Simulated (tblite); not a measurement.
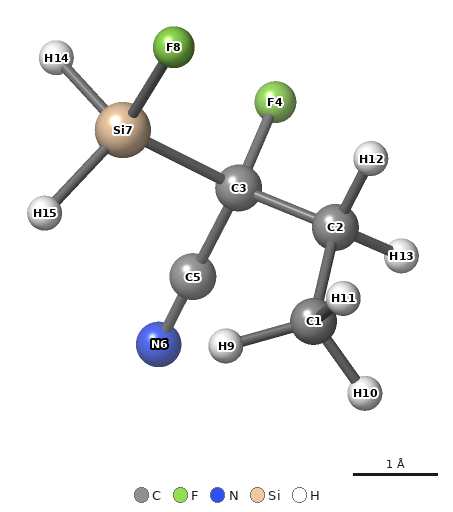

C4H7F2NSi, before the relaxation. The picture is a ball-and-stick view, seen from a free direction.

Theory: GFN2-xTB geometry optimisation, gas phase in tblite.

```xyz
15

C     1.7435    0.0993    0.1446
C     0.6832   -0.5853   -0.6885
C    -0.6942   -0.5265   -0.1625
F    -1.5130   -1.2041   -1.0622
C    -0.8124   -1.2086    1.1496
N    -0.9100   -1.7567    2.1514
Si   -1.4037    1.1766    0.0078
F    -1.0260    2.0937   -1.3538
H     1.3527    0.6314    1.0196
H     2.4667   -0.6803    0.4633
H     2.3134    0.8188   -0.4789
H     0.7357   -0.1143   -1.6927
H     0.9839   -1.6527   -0.8012
H    -2.8743    1.0456    0.0278
H    -1.0501    1.8712    1.2538
```

### Predict the outcome.

The energy falls by 0.532 eV in 111 geometry steps. The atom that moves furthest after the best rigid fit is H10 (1.02 Å). Largest moves by element: H 1.02 Å, F 0.28 Å, N 0.27 Å, C 0.18 Å, Si 0.15 Å. Near-neighbour distances that change, for instance: C3–Si7 1.853 → 1.941 Å, Si7–F8 1.685 → 1.608 Å, C2–C3 1.476 → 1.533 Å, C3–C5 1.484 → 1.442 Å. Among the angles between lasting bonds that change: H14–Si7–H15 105.7° → 118.6°, F8–Si7–H15 112.0° → 106.0°, C3–Si7–F8 109.9° → 104.7°. Among other motions, groups turn about C1–C2 by about 60°.

Final geometry:

```xyz
15

C     1.7141    0.1411    0.1225
C     0.7000   -0.5529   -0.7748
C    -0.7010   -0.5744   -0.1526
F    -1.5584   -1.2366   -1.0465
C    -0.6901   -1.3155    1.0841
N    -0.6802   -1.8709    2.0839
Si   -1.4913    1.1756    0.1279
F    -0.9390    2.0733   -1.0859
H     1.4589    1.1911    0.2545
H     1.7523   -0.3340    1.1011
H     2.7024    0.0849   -0.3267
H     0.6311   -0.0396   -1.7362
H     1.0102   -1.5846   -0.9647
H    -2.9238    1.0572   -0.0494
H    -0.9898    1.7932    1.3410
```

After the run, drawn alike:

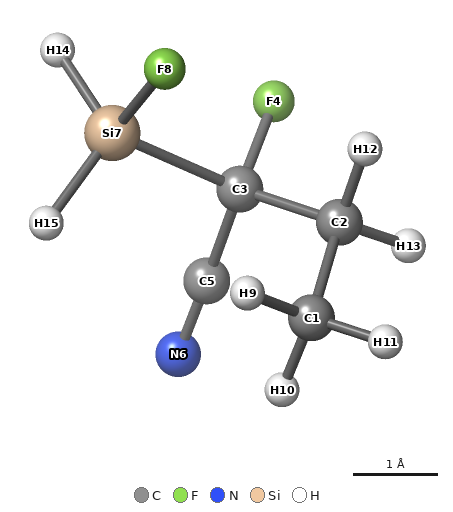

Cost: the GFN2-xTB geometry optimisation behind this (15 atoms in its input) needed 0.76 s of wall time on one thread of Arm Neoverse V1, with a peak memory of 0.18 GiB. The host was shared with other jobs, which can slow a run.
